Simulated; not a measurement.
InCl (charge −1): single-point calculation

System: InCl, charge −1, multiplicity 2.
Method: B3LYP/def2-TZVPP, UKS, core potentials def2-TZVPP.

The geometry was optimised with r2SCAN/def2-SVP.

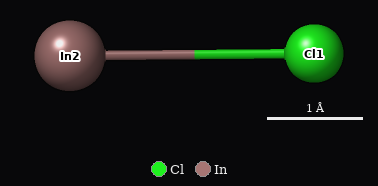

Fig. 1: The input geometry (ball-and-stick view, seen on its broad side; atoms are numbered from 1 in the order of the input). Sticks mark near contacts. Bond lengths as drawn: Cl–In 2.58 Å.

### Input
```yaml
crystal:
  periodic: [false, false, false]
  atoms:
    - symbol: Cl
      position_ang: [0.000000, 0.000000, -0.097632]
    - symbol: In
      position_ang: [-0.000000, -0.000000, 2.483292]
basis:
  gaussian:
    orbitals: def2-TZVPP
magnetization:
  spin_polarized: true
  initial_magnetization: 1
hamiltonian:
  xc: {name: B3LYP}
total_charge: -1
```

Command:
```bash
dft run input.yaml --threads 1 --pin off --max-ram 3480MiB --events-out events.jsonl --progress --plain --runs-dir runs
```

### What the program printed
```
Functional definition: B3LYP
  name "B3LYP"
  parameter a0 = 0.2
  parameter ax = 0.72
  parameter ac = 0.81
  exchange = (1 - a0 - ax)*slater_x + ax*b88_x + a0*exact_x
  correlation = (1 - ac)*vwn_rpa_c + ac*lyp_c
778 factors; their error is unknown
mean field evaluation 1: about -17698.8240 eV, gradient 2.3e1 eV
mean field evaluation 2: about -17697.2787 eV, gradient 3.1e1 eV
mean field evaluation 4: about -17701.7380 eV, gradient 1.1e0 eV
mean field evaluation 8: about -17701.8108 eV, gradient 2.1e-2 eV
mean field evaluation 16: about -17701.7596 eV, gradient 2.2e0 eV
mean field -17701.81080117 eV, -650.5295482247 hartree, gradient 1.9e-5 eV, S^2 0.752031; 1 other end points of the search recorded, 0 dependent functions left out
reference -17701.81098434 eV, -650.5295549560 hartree; 20, 19 occupied and 72, 73 virtual orbitals, 778 factors
Total energy: -17701.81098434 eV, -650.5295549560 hartree
```

### Key numbers

| quantity | value |
| --- | --- |
| outcome | converged |
| total energy | −650.529555 hartree |
| basis functions | 92 |
| ⟨S²⟩ | 0.752 |
| SCF solution under orbital rotations | stable |
| hardware | 1 thread of Arm Neoverse V1, 112 GiB of memory available, shared host |
| wall time | 4.5 s |
| peak memory | 0.18 GiB |
